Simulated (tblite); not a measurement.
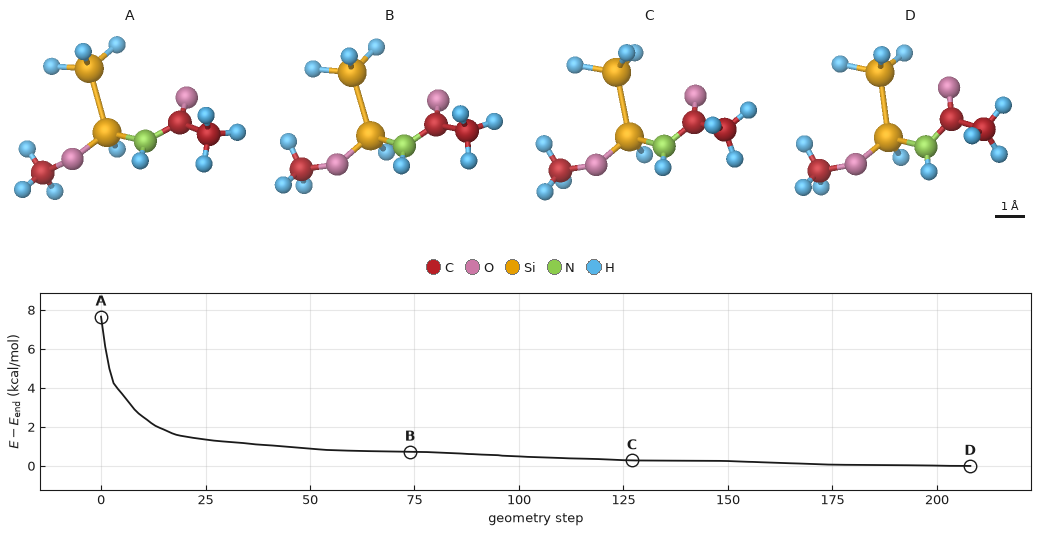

Frames of a relaxation of C3H11NO2Si2, marked on the history of the run. Style: ball-and-stick. Shown at a tilt.

The calculation used tblite 0.8.0, GFN2-xTB geometry optimisation, gas phase. 

What happens along the run?

Answer. The atom that moves furthest after the best rigid fit is an H atom (1.20 Å). By element the largest moves are H 1.20 Å, O 0.85 Å, Si 0.41 Å, C 0.34 Å, N 0.29 Å. Among the contacts that change: O–Si 3.568 → 2.620 Å, C–O 1.435 → 1.392 Å, C–N 1.375 → 1.340 Å, Si–Si 2.331 → 2.297 Å. Bond angles that change, for instance: Si–N–H 114.6° → 123.3°, Si–Si–N 114.5° → 106.3°, Si–Si–H 111.8° → 119.9°. Groups turn about C–C by about 30°, N–Si by about 30°, O–Si by about 20°. The energy falls by 7.66 kcal/mol in 208 geometry steps. Cost: 2.9 s on 1 thread of Arm Neoverse N1, with other jobs on the host. From step 0 to 74: an H atom moves most (0.45 Å), energy −6.93 kcal/mol. From step 74 to 127: an H atom moves most (0.65 Å), energy −0.44 kcal/mol. From step 127 to 208: an O atom moves most (0.50 Å), energy −0.28 kcal/mol.
